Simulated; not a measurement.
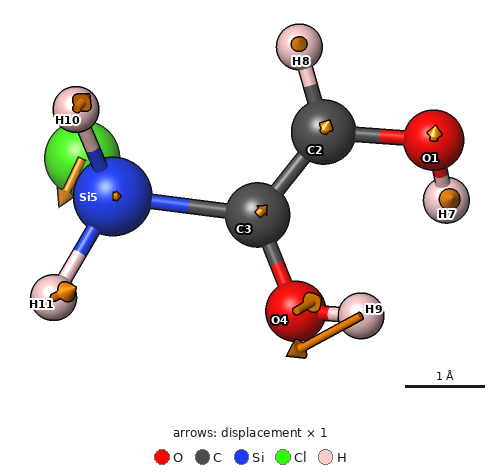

A relaxation of C$_{2}$H$_{5}$ClO$_{2}$Si (coarse preliminary run). The starting structure is drawn; orange arrows show the displacements, at their true length. The two geometries are superimposed by the best rigid fit.

A ball-and-stick model, seen face on.

The start comes from a force field.

Theory: RKS PBE-D4/def2-SVP.

The input:
```yaml
crystal:
  periodic: [false, false, false]
  atoms:
    - {symbol: O, position_ang: [0.520200, -2.154400, -1.038200]}
    - {symbol: C, position_ang: [0.624800, -0.795000, -0.706400]}
    - {symbol: C, position_ang: [-0.174800, -0.165100, 0.181000]}
    - {symbol: O, position_ang: [-1.000500, -0.878200, 0.928500]}
    - {symbol: Si, position_ang: [0.016700, 1.648600, 0.532900]}
    - {symbol: Cl, position_ang: [-0.965800, 2.549200, -1.020900]}
    - {symbol: H, position_ang: [-0.453500, -2.311700, -0.992100]}
    - {symbol: H, position_ang: [1.468300, -0.319800, -1.284800]}
    - {symbol: H, position_ang: [-0.740900, -1.786900, 1.049100]}
    - {symbol: H, position_ang: [1.435700, 2.098600, 0.535600]}
    - {symbol: H, position_ang: [-0.665000, 2.057700, 1.836000]}
basis:
  gaussian: {orbitals: def2-SVP}
hamiltonian: {xc: pbe, dispersion: d4}
relax: {f_tol: 0.03, max_steps: 200}
```

Run as
```bash
dft run in.yaml --threads 4 --pin off --events-out ev --progress --plain --max-ram 10444MiB
```

### Which element moves most?

Hydrogen: up to 1.23 Å, against 0.71 Å for chlorine.

### What happened in the run?

The atom that moves furthest after the best rigid fit is H9 (1.23 Å). Largest moves by element: H 1.23 Å, Cl 0.71 Å, O 0.61 Å, C 0.22 Å, Si 0.12 Å. Near-neighbour distances that change, for instance: C3–O4 1.323 → 1.399 Å, O1–C2 1.403 → 1.347 Å, Si5–Cl6 2.047 → 2.094 Å, C2–H8 1.128 → 1.100 Å. Bond angles that change, for instance: C3–Si5–Cl6 103.7° → 113.1°, C3–O4–H9 114.6° → 109.2°, C3–Si5–H10 113.2° → 108.4°. Among other motions, groups turn about C3–O4 by about 115°, O1–C2 by about 35°, C3–Si5 by about 30°. After 20 accepted moves (25 points after the start) the energy has fallen by 0.569 eV. The largest force component goes from 2.9 to 0.026 eV/Å. The line search rejected the trial steps at points 6, 9, 17, 18, 21 of the run, counted from 0. The forces were under the threshold at step 22 (counted from 0), but the run went on from there.

The run behind this (11 atoms in its input) needed 38 s on 4 threads of Arm Neoverse V1. The host was shared with other jobs. The program was a development build.
